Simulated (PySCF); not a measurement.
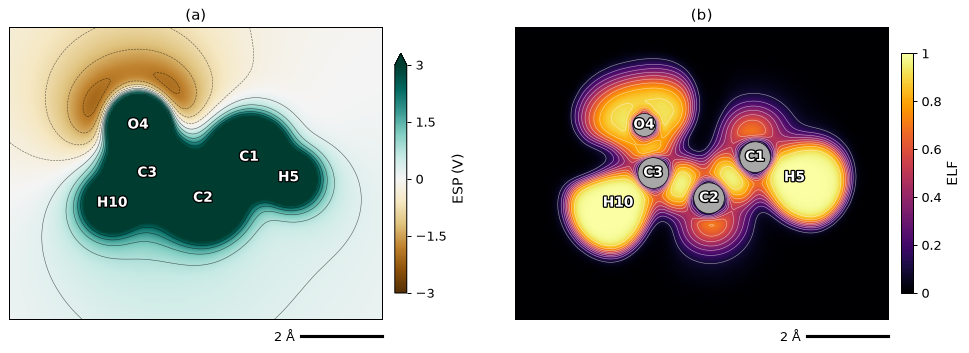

*C$_{3}$H$_{6}$O (Propanal). (a) molecular electrostatic potential; (b) ELF on the plane of atoms C2, C1 and H5. Grey discs cover the atomic cores in the ELF map.*

Geometry: PBE0-D3(BJ)/def2-SVP.

All numbers below come from PBE0/pcSseg-1, SCF density, gas phase, non-relativistic in PySCF 2.14.0.

```xyz
10

C    -1.0634    0.4704   -0.0996
C     0.0463   -0.5584   -0.1720
C     1.3777   -0.0584    0.3123
O     1.5880    1.0576    0.7053
H    -2.0120    0.0585   -0.4723
H    -0.8135    1.3595   -0.6961
H    -1.2168    0.8098    0.9350
H    -0.1882   -1.4683    0.4116
H     0.2031   -0.9286   -1.2029
H     2.2034   -0.8189    0.2831
```

Question: What does the map show?

Answer:
- The plane passes through C, O and H nuclei.
- C–O (1.20 Å): the ELF peaks at about 0.85 between the atoms: a multiple bond.
- C–C (1.50 Å): the ELF peaks at about 0.95 between the atoms (a covalent bond).
- C–H (1.10 Å): the ELF climbs to about 1 towards the hydrogen, as it does in any bond to H; a covalent bond by its length.
- The ELF also peaks beside O4, away from the bonds: lone-pair regions.
- Outside the dense part of the molecule the potential is most negative (−2.1 V) near O4.

Cost: the PBE0/pcSseg-1 NMR shielding run behind this (10 atoms in its input) took 11 s of wall time on one thread of Arm Neoverse N1, with a peak memory of 0.46 GiB. The host was shared with other jobs, which can slow a run.
